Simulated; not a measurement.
GeH5: molecular dynamics (part 1 of 5)

The run: molecular dynamics of GeH5, multiplicity 2. Method and program: UKS B3LYP/def2-SVP.

It belongs to a series of runs on one base structure; here: dynamics from the highest image of the converged band.

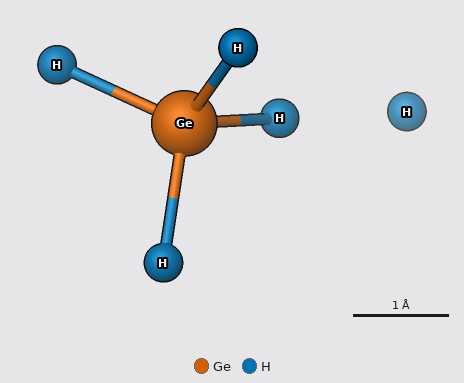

*The input geometry (ball-and-stick view, seen at a tilt). Sticks mark near contacts.*

## Key numbers

```csv
quantity,value
outcome,finished
mean temperature over the second half,59 K
trajectory,"200 steps, 100 fs"
ensemble,nve
temperature in the input,100.0 K
time step,0.5 fs
potential energy (last step),−56590.8805 eV
mean-field energy (last step),−56590.8805 eV
⟨S²⟩ (last step),0.750
largest force (length of the vector) (last step),0.182 eV/Å
hardware,"1 thread of Arm Neoverse V1, 24 GiB of memory available, shared host"
wall time,5.6 min
peak memory,0.12 GiB
```

## Remarks

So short a trajectory is not equilibrated.

## The input
```yaml
crystal:
  periodic: [false, false, false]
  atoms:
    - { symbol: Ge, position_ang: [0.000172, 0.0, -0.10216] }
    - { symbol: H, position_ang: [-0.000669, 0.0, 1.443554] }
    - { symbol: H, position_ang: [1.453513, 0.0, -0.611974] }
    - { symbol: H, position_ang: [-0.726057, 1.258367, -0.613243] }
    - { symbol: H, position_ang: [-0.726057, -1.258367, -0.613243] }
    - { symbol: H, position_ang: [0.000695, 0.0, 3.508466] }
magnetization:
  spin_polarized: true
  initial_magnetization: 1
basis:
  gaussian: { orbitals: def2-SVP }
hamiltonian:
  xc: b3lyp
md:
  timestep: 0.5
  n_steps: 200
  ensemble: nve
  temperature: 100.0
  initial_velocities: maxwell_boltzmann
  seed: 5287
```

Launched with:
```bash
dft run input.yaml --threads 1 --pin off --max-ram 2048MiB --backend cpu --events-out ev --progress --plain --runs-dir out
```

## Output
```
Engine: dft, aarch64-unknown-linux-gnu
Functional definition: B3LYP
  parameter a0 = 0.2
  parameter ax = 0.72
  parameter ac = 0.81
  exchange = (1 - a0 - ax)*slater_x + ax*b88_x + a0*exact_x
  correlation = (1 - ac)*vwn_rpa_c + ac*lyp_c
617 factors; integrals over basis functions are off by at most 4.7e-4 eV
mean field evaluation 1: about -56590.4384 eV, gradient 1.2e1 eV
mean field evaluation 2: about -56590.7227 eV, gradient 9.8e0 eV
mean field evaluation 4: about -56590.8776 eV, gradient 2.3e-1 eV
mean field evaluation 8: about -56590.8799 eV, gradient 1.4e-3 eV
mean field -56590.87991198 eV, -2079.6764780891 hartree, gradient 1.7e-5 eV, S^2 0.750568; 0 other end points of the search recorded, 0 dependent functions left out
the calculation of the forces begins
reference -56590.88016378 eV, -2079.6764873426 hartree; 19, 18 occupied and 38, 39 virtual orbitals, 617 factors
md step     0: t =     0.00 fs  T =   100.0 K  F+E_penalty+E_count = -56590.87991198 eV  E_kin = 0.051704 eV  conserved = -56590.82820798 eV  (24 SCF iters)
these checks for a lower state are left out or cut short: starts, cluster_reference, orbital_swaps, neighbouring_geometries, increment
617 factors; integrals over basis functions are off by at most 4.8e-4 eV
mean field evaluation 16: about -56590.8773 eV, gradient 2.0e-1 eV
mean field -56590.87937818 eV, -2079.6764584725 hartree, gradient 1.2e-5 eV, S^2 0.750575; 0 other end points of the search recorded, 0 dependent functions left out
the calculation of the forces begins
reference -56590.87962989 eV, -2079.6764677225 hartree; 19, 18 occupied and 38, 39 virtual orbitals, 617 factors
md step     1: t =     0.50 fs  T =    99.0 K  F+E_penalty+E_count = -56590.87937818 eV  E_kin = 0.051172 eV  conserved = -56590.82820584 eV  (22 SCF iters)
[... from here on the SCF iterations and repeated set-up lines of each step are left out, up to the last step ...]
md step     2: t =     1.00 fs  T =    96.4 K  F+E_penalty+E_count = -56590.87805362 eV  E_kin = 0.049854 eV  conserved = -56590.82819996 eV  (22 SCF iters)
md step     3: t =     1.50 fs  T =    92.5 K  F+E_penalty+E_count = -56590.87603217 eV  E_kin = 0.047841 eV  conserved = -56590.82819107 eV  (22 SCF iters)
md step     4: t =     2.00 fs  T =    87.6 K  F+E_penalty+E_count = -56590.87345504 eV  E_kin = 0.045275 eV  conserved = -56590.82818038 eV  (21 SCF iters)
md step     5: t =     2.50 fs  T =    81.9 K  F+E_penalty+E_count = -56590.87049194 eV  E_kin = 0.042323 eV  conserved = -56590.82816933 eV  (21 SCF iters)
md step     6: t =     3.00 fs  T =    75.7 K  F+E_penalty+E_count = -56590.86731833 eV  E_kin = 0.039159 eV  conserved = -56590.82815935 eV  (21 SCF iters)
md step     7: t =     3.50 fs  T =    69.5 K  F+E_penalty+E_count = -56590.86409273 eV  E_kin = 0.035941 eV  conserved = -56590.82815164 eV  (20 SCF iters)
md step     8: t =     4.00 fs  T =    63.4 K  F+E_penalty+E_count = -56590.86093814 eV  E_kin = 0.032791 eV  conserved = -56590.82814688 eV  (21 SCF iters)
md step     9: t =     4.50 fs  T =    57.6 K  F+E_penalty+E_count = -56590.85793099 eV  E_kin = 0.029786 eV  conserved = -56590.82814523 eV  (19 SCF iters)
md step    10: t =     5.00 fs  T =    52.1 K  F+E_penalty+E_count = -56590.85509951 eV  E_kin = 0.026953 eV  conserved = -56590.82814619 eV  (18 SCF iters)
md step    11: t =     5.50 fs  T =    47.0 K  F+E_penalty+E_count = -56590.85243149 eV  E_kin = 0.024283 eV  conserved = -56590.82814872 eV  (19 SCF iters)
md step    12: t =     6.00 fs  T =    42.0 K  F+E_penalty+E_count = -56590.84988953 eV  E_kin = 0.021738 eV  conserved = -56590.82815159 eV  (19 SCF iters)
md step    13: t =     6.50 fs  T =    37.3 K  F+E_penalty+E_count = -56590.84743034 eV  E_kin = 0.019277 eV  conserved = -56590.82815358 eV  (19 SCF iters)
md step    14: t =     7.00 fs  T =    32.6 K  F+E_penalty+E_count = -56590.84502401 eV  E_kin = 0.016870 eV  conserved = -56590.82815372 eV  (19 SCF iters)
md step    15: t =     7.50 fs  T =    28.1 K  F+E_penalty+E_count = -56590.84266952 eV  E_kin = 0.014518 eV  conserved = -56590.82815144 eV  (19 SCF iters)
md step    16: t =     8.00 fs  T =    23.7 K  F+E_penalty+E_count = -56590.84040377 eV  E_kin = 0.012257 eV  conserved = -56590.82814668 eV  (19 SCF iters)
md step    17: t =     8.50 fs  T =    19.7 K  F+E_penalty+E_count = -56590.83830264 eV  E_kin = 0.010163 eV  conserved = -56590.82813986 eV  (19 SCF iters)
md step    18: t =     9.00 fs  T =    16.1 K  F+E_penalty+E_count = -56590.83647434 eV  E_kin = 0.008343 eV  conserved = -56590.82813182 eV  (19 SCF iters)
md step    19: t =     9.50 fs  T =    13.4 K  F+E_penalty+E_count = -56590.83504650 eV  E_kin = 0.006923 eV  conserved = -56590.82812363 eV  (19 SCF iters)
md step    20: t =    10.00 fs  T =    11.7 K  F+E_penalty+E_count = -56590.83414924 eV  E_kin = 0.006033 eV  conserved = -56590.82811643 eV  (19 SCF iters)
md step    21: t =    10.50 fs  T =    11.2 K  F+E_penalty+E_count = -56590.83389690 eV  E_kin = 0.005786 eV  conserved = -56590.82811129 eV  (19 SCF iters)
md step    22: t =    11.00 fs  T =    12.1 K  F+E_penalty+E_count = -56590.83437115 eV  E_kin = 0.006262 eV  conserved = -56590.82810899 eV  (19 SCF iters)
md step    23: t =    11.50 fs  T =    14.5 K  F+E_penalty+E_count = -56590.83560792 eV  E_kin = 0.007498 eV  conserved = -56590.82811011 eV  (18 SCF iters)
md step    24: t =    12.00 fs  T =    18.3 K  F+E_penalty+E_count = -56590.83758926 eV  E_kin = 0.009475 eV  conserved = -56590.82811471 eV  (24 SCF iters)
md step    25: t =    12.50 fs  T =    23.4 K  F+E_penalty+E_count = -56590.84024206 eV  E_kin = 0.012120 eV  conserved = -56590.82812251 eV  (19 SCF iters)
md step    26: t =    13.00 fs  T =    29.6 K  F+E_penalty+E_count = -56590.84344292 eV  E_kin = 0.015310 eV  conserved = -56590.82813272 eV  (19 SCF iters)
md step    27: t =    13.50 fs  T =    36.5 K  F+E_penalty+E_count = -56590.84702959 eV  E_kin = 0.018885 eV  conserved = -56590.82814439 eV  (19 SCF iters)
md step    28: t =    14.00 fs  T =    43.8 K  F+E_penalty+E_count = -56590.85081679 eV  E_kin = 0.022660 eV  conserved = -56590.82815633 eV  (19 SCF iters)
md step    29: t =    14.50 fs  T =    51.2 K  F+E_penalty+E_count = -56590.85461510 eV  E_kin = 0.026448 eV  conserved = -56590.82816732 eV  (19 SCF iters)
md step    30: t =    15.00 fs  T =    58.2 K  F+E_penalty+E_count = -56590.85825031 eV  E_kin = 0.030074 eV  conserved = -56590.82817627 eV  (19 SCF iters)
md step    31: t =    15.50 fs  T =    64.6 K  F+E_penalty+E_count = -56590.86158058 eV  E_kin = 0.033398 eV  conserved = -56590.82818241 eV  (19 SCF iters)
md step    32: t =    16.00 fs  T =    70.3 K  F+E_penalty+E_count = -56590.86450882 eV  E_kin = 0.036323 eV  conserved = -56590.82818537 eV  (19 SCF iters)
md step    33: t =    16.50 fs  T =    75.0 K  F+E_penalty+E_count = -56590.86698820 eV  E_kin = 0.038803 eV  conserved = -56590.82818529 eV  (19 SCF iters)
md step    34: t =    17.00 fs  T =    79.0 K  F+E_penalty+E_count = -56590.86901991 eV  E_kin = 0.040837 eV  conserved = -56590.82818281 eV  (19 SCF iters)
md step    35: t =    17.50 fs  T =    82.1 K  F+E_penalty+E_count = -56590.87064294 eV  E_kin = 0.042464 eV  conserved = -56590.82817896 eV  (18 SCF iters)
md step    36: t =    18.00 fs  T =    84.6 K  F+E_penalty+E_count = -56590.87191807 eV  E_kin = 0.043743 eV  conserved = -56590.82817495 eV  (19 SCF iters)
md step    37: t =    18.50 fs  T =    86.5 K  F+E_penalty+E_count = -56590.87290857 eV  E_kin = 0.044737 eV  conserved = -56590.82817198 eV  (18 SCF iters)
md step    38: t =    19.00 fs  T =    88.0 K  F+E_penalty+E_count = -56590.87366159 eV  E_kin = 0.045491 eV  conserved = -56590.82817097 eV  (19 SCF iters)
md step    39: t =    19.50 fs  T =    89.0 K  F+E_penalty+E_count = -56590.87419400 eV  E_kin = 0.046022 eV  conserved = -56590.82817228 eV  (21 SCF iters)
md step    40: t =    20.00 fs  T =    89.6 K  F+E_penalty+E_count = -56590.87448556 eV  E_kin = 0.046310 eV  conserved = -56590.82817586 eV  (19 SCF iters)
md step    41: t =    20.50 fs  T =    89.5 K  F+E_penalty+E_count = -56590.87448103 eV  E_kin = 0.046300 eV  conserved = -56590.82818102 eV  (21 SCF iters)
md step    42: t =    21.00 fs  T =    88.8 K  F+E_penalty+E_count = -56590.87410063 eV  E_kin = 0.045914 eV  conserved = -56590.82818661 eV  (22 SCF iters)
md step    43: t =    21.50 fs  T =    87.2 K  F+E_penalty+E_count = -56590.87325681 eV  E_kin = 0.045065 eV  conserved = -56590.82819141 eV  (22 SCF iters)
md step    44: t =    22.00 fs  T =    84.5 K  F+E_penalty+E_count = -56590.87187399 eV  E_kin = 0.043680 eV  conserved = -56590.82819433 eV  (21 SCF iters)
md step    45: t =    22.50 fs  T =    80.7 K  F+E_penalty+E_count = -56590.86990696 eV  E_kin = 0.041713 eV  conserved = -56590.82819442 eV  (22 SCF iters)
md step    46: t =    23.00 fs  T =    75.7 K  F+E_penalty+E_count = -56590.86735519 eV  E_kin = 0.039164 eV  conserved = -56590.82819121 eV  (22 SCF iters)
md step    47: t =    23.50 fs  T =    69.8 K  F+E_penalty+E_count = -56590.86427007 eV  E_kin = 0.036085 eV  conserved = -56590.82818476 eV  (22 SCF iters)
md step    48: t =    24.00 fs  T =    63.0 K  F+E_penalty+E_count = -56590.86075432 eV  E_kin = 0.032579 eV  conserved = -56590.82817559 eV  (21 SCF iters)
md step    49: t =    24.50 fs  T =    55.7 K  F+E_penalty+E_count = -56590.85695380 eV  E_kin = 0.028789 eV  conserved = -56590.82816460 eV  (24 SCF iters)
md step    50: t =    25.00 fs  T =    48.1 K  F+E_penalty+E_count = -56590.85304366 eV  E_kin = 0.024891 eV  conserved = -56590.82815300 eV  (19 SCF iters)
md step    51: t =    25.50 fs  T =    40.7 K  F+E_penalty+E_count = -56590.84921039 eV  E_kin = 0.021068 eV  conserved = -56590.82814201 eV  (19 SCF iters)
md step    52: t =    26.00 fs  T =    33.8 K  F+E_penalty+E_count = -56590.84563251 eV  E_kin = 0.017500 eV  conserved = -56590.82813241 eV  (19 SCF iters)
md step    53: t =    26.50 fs  T =    27.7 K  F+E_penalty+E_count = -56590.84246406 eV  E_kin = 0.014339 eV  conserved = -56590.82812522 eV  (19 SCF iters)
md step    54: t =    27.00 fs  T =    22.6 K  F+E_penalty+E_count = -56590.83982007 eV  E_kin = 0.011699 eV  conserved = -56590.82812102 eV  (18 SCF iters)
md step    55: t =    27.50 fs  T =    18.7 K  F+E_penalty+E_count = -56590.83776804 eV  E_kin = 0.009648 eV  conserved = -56590.82811996 eV  (19 SCF iters)
md step    56: t =    28.00 fs  T =    15.9 K  F+E_penalty+E_count = -56590.83632528 eV  E_kin = 0.008203 eV  conserved = -56590.82812183 eV  (19 SCF iters)
md step    57: t =    28.50 fs  T =    14.2 K  F+E_penalty+E_count = -56590.83546250 eV  E_kin = 0.007336 eV  conserved = -56590.82812605 eV  (19 SCF iters)
md step    58: t =    29.00 fs  T =    13.5 K  F+E_penalty+E_count = -56590.83511310 eV  E_kin = 0.006981 eV  conserved = -56590.82813177 eV  (19 SCF iters)
md step    59: t =    29.50 fs  T =    13.6 K  F+E_penalty+E_count = -56590.83518678 eV  E_kin = 0.007049 eV  conserved = -56590.82813780 eV  (19 SCF iters)
md step    60: t =    30.00 fs  T =    14.4 K  F+E_penalty+E_count = -56590.83558657 eV  E_kin = 0.007443 eV  conserved = -56590.82814342 eV  (20 SCF iters)
md step    61: t =    30.50 fs  T =    15.6 K  F+E_penalty+E_count = -56590.83622468 eV  E_kin = 0.008077 eV  conserved = -56590.82814757 eV  (20 SCF iters)
md step    62: t =    31.00 fs  T =    17.2 K  F+E_penalty+E_count = -56590.83703752 eV  E_kin = 0.008888 eV  conserved = -56590.82814953 eV  (20 SCF iters)
md step    63: t =    31.50 fs  T =    19.0 K  F+E_penalty+E_count = -56590.83799591 eV  E_kin = 0.009847 eV  conserved = -56590.82814911 eV  (20 SCF iters)
md step    64: t =    32.00 fs  T =    21.2 K  F+E_penalty+E_count = -56590.83910840 eV  E_kin = 0.010962 eV  conserved = -56590.82814654 eV  (19 SCF iters)
md step    65: t =    32.50 fs  T =    23.7 K  F+E_penalty+E_count = -56590.84041739 eV  E_kin = 0.012275 eV  conserved = -56590.82814252 eV  (19 SCF iters)
md step    66: t =    33.00 fs  T =    26.8 K  F+E_penalty+E_count = -56590.84198788 eV  E_kin = 0.013850 eV  conserved = -56590.82813812 eV  (19 SCF iters)
md step    67: t =    33.50 fs  T =    30.5 K  F+E_penalty+E_count = -56590.84389043 eV  E_kin = 0.015756 eV  conserved = -56590.82813461 eV  (19 SCF iters)
md step    68: t =    34.00 fs  T =    34.9 K  F+E_penalty+E_count = -56590.84618132 eV  E_kin = 0.018048 eV  conserved = -56590.82813320 eV  (19 SCF iters)
md step    69: t =    34.50 fs  T =    40.1 K  F+E_penalty+E_count = -56590.84888339 eV  E_kin = 0.020749 eV  conserved = -56590.82813483 eV  (19 SCF iters)
md step    70: t =    35.00 fs  T =    46.1 K  F+E_penalty+E_count = -56590.85197153 eV  E_kin = 0.023832 eV  conserved = -56590.82813994 eV  (18 SCF iters)
md step    71: t =    35.50 fs  T =    52.6 K  F+E_penalty+E_count = -56590.85536589 eV  E_kin = 0.027218 eV  conserved = -56590.82814836 eV  (19 SCF iters)
md step    72: t =    36.00 fs  T =    59.5 K  F+E_penalty+E_count = -56590.85893452 eV  E_kin = 0.030775 eV  conserved = -56590.82815936 eV  (19 SCF iters)
md step    73: t =    36.50 fs  T =    66.4 K  F+E_penalty+E_count = -56590.86250527 eV  E_kin = 0.034334 eV  conserved = -56590.82817169 eV  (19 SCF iters)
md step    74: t =    37.00 fs  T =    72.9 K  F+E_penalty+E_count = -56590.86588519 eV  E_kin = 0.037701 eV  conserved = -56590.82818383 eV  (24 SCF iters)
md step    75: t =    37.50 fs  T =    78.7 K  F+E_penalty+E_count = -56590.86888376 eV  E_kin = 0.040689 eV  conserved = -56590.82819433 eV  (22 SCF iters)
md step    76: t =    38.00 fs  T =    83.4 K  F+E_penalty+E_count = -56590.87133597 eV  E_kin = 0.043134 eV  conserved = -56590.82820196 eV  (22 SCF iters)
md step    77: t =    38.50 fs  T =    86.9 K  F+E_penalty+E_count = -56590.87312180 eV  E_kin = 0.044916 eV  conserved = -56590.82820597 eV  (22 SCF iters)
md step    78: t =    39.00 fs  T =    88.9 K  F+E_penalty+E_count = -56590.87417840 eV  E_kin = 0.045972 eV  conserved = -56590.82820613 eV  (22 SCF iters)
md step    79: t =    39.50 fs  T =    89.6 K  F+E_penalty+E_count = -56590.87450408 eV  E_kin = 0.046301 eV  conserved = -56590.82820272 eV  (22 SCF iters)
md step    80: t =    40.00 fs  T =    88.9 K  F+E_penalty+E_count = -56590.87415377 eV  E_kin = 0.045957 eV  conserved = -56590.82819650 eV  (22 SCF iters)
md step    81: t =    40.50 fs  T =    87.1 K  F+E_penalty+E_count = -56590.87322727 eV  E_kin = 0.045039 eV  conserved = -56590.82818851 eV  (22 SCF iters)
md step    82: t =    41.00 fs  T =    84.5 K  F+E_penalty+E_count = -56590.87185244 eV  E_kin = 0.043673 eV  conserved = -56590.82817990 eV  (21 SCF iters)
md step    83: t =    41.50 fs  T =    81.2 K  F+E_penalty+E_count = -56590.87016632 eV  E_kin = 0.041994 eV  conserved = -56590.82817189 eV  (21 SCF iters)
md step    84: t =    42.00 fs  T =    77.6 K  F+E_penalty+E_count = -56590.86829658 eV  E_kin = 0.040131 eV  conserved = -56590.82816554 eV  (19 SCF iters)
md step    85: t =    42.50 fs  T =    73.9 K  F+E_penalty+E_count = -56590.86634590 eV  E_kin = 0.038184 eV  conserved = -56590.82816147 eV  (19 SCF iters)
md step    86: t =    43.00 fs  T =    70.1 K  F+E_penalty+E_count = -56590.86438147 eV  E_kin = 0.036222 eV  conserved = -56590.82815991 eV  (19 SCF iters)
md step    87: t =    43.50 fs  T =    66.3 K  F+E_penalty+E_count = -56590.86243052 eV  E_kin = 0.034270 eV  conserved = -56590.82816072 eV  (19 SCF iters)
md step    88: t =    44.00 fs  T =    62.5 K  F+E_penalty+E_count = -56590.86048251 eV  E_kin = 0.032319 eV  conserved = -56590.82816349 eV  (19 SCF iters)
md step    89: t =    44.50 fs  T =    58.7 K  F+E_penalty+E_count = -56590.85849715 eV  E_kin = 0.030330 eV  conserved = -56590.82816717 eV  (19 SCF iters)
md step    90: t =    45.00 fs  T =    54.6 K  F+E_penalty+E_count = -56590.85641842 eV  E_kin = 0.028248 eV  conserved = -56590.82817076 eV  (21 SCF iters)
md step    91: t =    45.50 fs  T =    50.3 K  F+E_penalty+E_count = -56590.85419103 eV  E_kin = 0.026018 eV  conserved = -56590.82817313 eV  (22 SCF iters)
md step    92: t =    46.00 fs  T =    45.7 K  F+E_penalty+E_count = -56590.85177806 eV  E_kin = 0.023605 eV  conserved = -56590.82817336 eV  (22 SCF iters)
md step    93: t =    46.50 fs  T =    40.6 K  F+E_penalty+E_count = -56590.84917681 eV  E_kin = 0.021006 eV  conserved = -56590.82817076 eV  (21 SCF iters)
md step    94: t =    47.00 fs  T =    35.3 K  F+E_penalty+E_count = -56590.84642982 eV  E_kin = 0.018265 eV  conserved = -56590.82816510 eV  (19 SCF iters)
md step    95: t =    47.50 fs  T =    29.9 K  F+E_penalty+E_count = -56590.84362897 eV  E_kin = 0.015472 eV  conserved = -56590.82815665 eV  (19 SCF iters)
md step    96: t =    48.00 fs  T =    24.7 K  F+E_penalty+E_count = -56590.84091110 eV  E_kin = 0.012765 eV  conserved = -56590.82814614 eV  (19 SCF iters)
md step    97: t =    48.50 fs  T =    19.9 K  F+E_penalty+E_count = -56590.83844496 eV  E_kin = 0.010310 eV  conserved = -56590.82813484 eV  (19 SCF iters)
md step    98: t =    49.00 fs  T =    16.0 K  F+E_penalty+E_count = -56590.83641105 eV  E_kin = 0.008287 eV  conserved = -56590.82812430 eV  (23 SCF iters)
md step    99: t =    49.50 fs  T =    13.3 K  F+E_penalty+E_count = -56590.83497723 eV  E_kin = 0.006861 eV  conserved = -56590.82811607 eV  (19 SCF iters)
md step   100: t =    50.00 fs  T =    11.9 K  F+E_penalty+E_count = -56590.83427422 eV  E_kin = 0.006163 eV  conserved = -56590.82811144 eV  (19 SCF iters)
md step   101: t =    50.50 fs  T =    12.1 K  F+E_penalty+E_count = -56590.83437540 eV  E_kin = 0.006264 eV  conserved = -56590.82811119 eV  (19 SCF iters)
md step   102: t =    51.00 fs  T =    13.9 K  F+E_penalty+E_count = -56590.83528476 eV  E_kin = 0.007169 eV  conserved = -56590.82811542 eV  (19 SCF iters)
md step   103: t =    51.50 fs  T =    17.0 K  F+E_penalty+E_count = -56590.83693550 eV  E_kin = 0.008812 eV  conserved = -56590.82812352 eV  (19 SCF iters)
md step   104: t =    52.00 fs  T =    21.4 K  F+E_penalty+E_count = -56590.83919950 eV  E_kin = 0.011065 eV  conserved = -56590.82813432 eV  (19 SCF iters)
md step   105: t =    52.50 fs  T =    26.6 K  F+E_penalty+E_count = -56590.84190593 eV  E_kin = 0.013760 eV  conserved = -56590.82814629 eV  (19 SCF iters)
md step   106: t =    53.00 fs  T =    32.3 K  F+E_penalty+E_count = -56590.84486550 eV  E_kin = 0.016708 eV  conserved = -56590.82815782 eV  (19 SCF iters)
md step   107: t =    53.50 fs  T =    38.2 K  F+E_penalty+E_count = -56590.84789588 eV  E_kin = 0.019728 eV  conserved = -56590.82816750 eV  (18 SCF iters)
md step   108: t =    54.00 fs  T =    43.8 K  F+E_penalty+E_count = -56590.85084396 eV  E_kin = 0.022670 eV  conserved = -56590.82817436 eV  (19 SCF iters)
md step   109: t =    54.50 fs  T =    49.2 K  F+E_penalty+E_count = -56590.85360154 eV  E_kin = 0.025424 eV  conserved = -56590.82817795 eV  (19 SCF iters)
md step   110: t =    55.00 fs  T =    54.0 K  F+E_penalty+E_count = -56590.85611241 eV  E_kin = 0.027934 eV  conserved = -56590.82817839 eV  (18 SCF iters)
md step   111: t =    55.50 fs  T =    58.4 K  F+E_penalty+E_count = -56590.85837054 eV  E_kin = 0.030194 eV  conserved = -56590.82817630 eV  (19 SCF iters)
```
